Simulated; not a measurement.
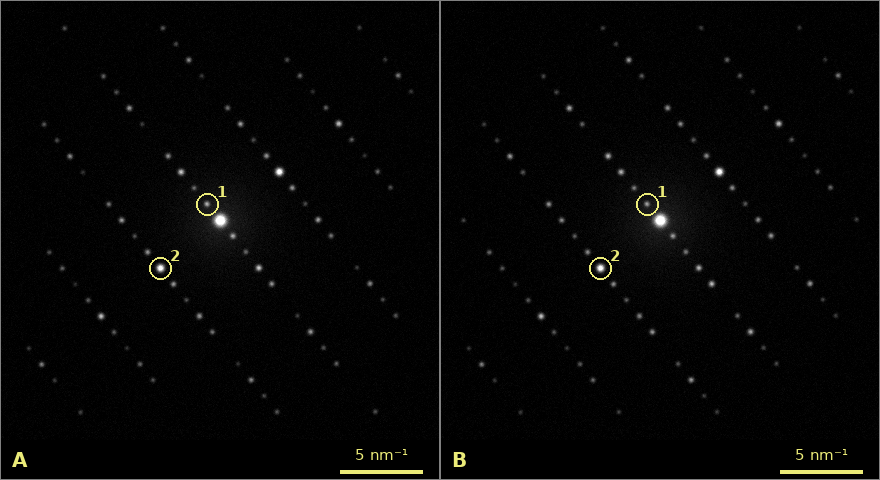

Kinematic electron diffraction patterns (200 kV, B = 0.5 Å², same scale) along [110] of the run's own cell, for the start and the end of one relaxation of SrAs2Pd4 with the program, DFT, PAW plane waves, lda. k mesh 6×6×6. The start is a generated model structure, and the relaxation ends in the nearest stationary point of its symmetry, not necessarily the ground state. Spot 1 is 0 0 -1 and spot 2 is -1 1 0 in both.

Start structure:

```
CELL_PARAMETERS angstrom
2.13113 3.69123 0.00000
-2.13113 3.69123 0.00000
0.00000 -2.46082 7.92756
ATOMIC_POSITIONS crystal
Sr 0.00000 0.00000 0.00000
As 0.24740 0.24740 0.74220
As 0.75260 0.75260 0.25780
Pd 0.14340 0.14340 0.43020
Pd 0.85660 0.85660 0.56980
Pd 0.43850 0.43850 0.31550
Pd 0.56150 0.56150 0.68450
```

Which pattern belongs to the start structure, and which to the relaxed one?

Answer. A is the start: its cell gives d(1) = 7.928 Å, d(2) = 2.131 Å and an angle of 90.0°. The spot positions hardly differ, so the intensities decide: those computed from the start structure match A, and B is the relaxed structure.

Name reflections whose intensity changes strongly on relaxation.

Answer. 0 0 4 goes from 7 to 16 % of the strongest spot.

Summarise the relaxation behind the change.

Answer. The cell was held fixed; with the mean shift removed, the atoms moved by up to 0.12 Å relative to the cell; the space group stayed R-3m (No. 166); the free energy fell by 10 meV an atom.

The run behind this (7 atoms in its input) took 37 s on 2 threads of Intel Xeon 6975P-C (Granite Rapids). Launch command: `dft run input.yaml --threads 2 --pin off --max-ram 3584MiB --backend cpu --events-out ev --progress --plain --runs-dir out`. The host was shared, so the time is rough. The program was a development build.
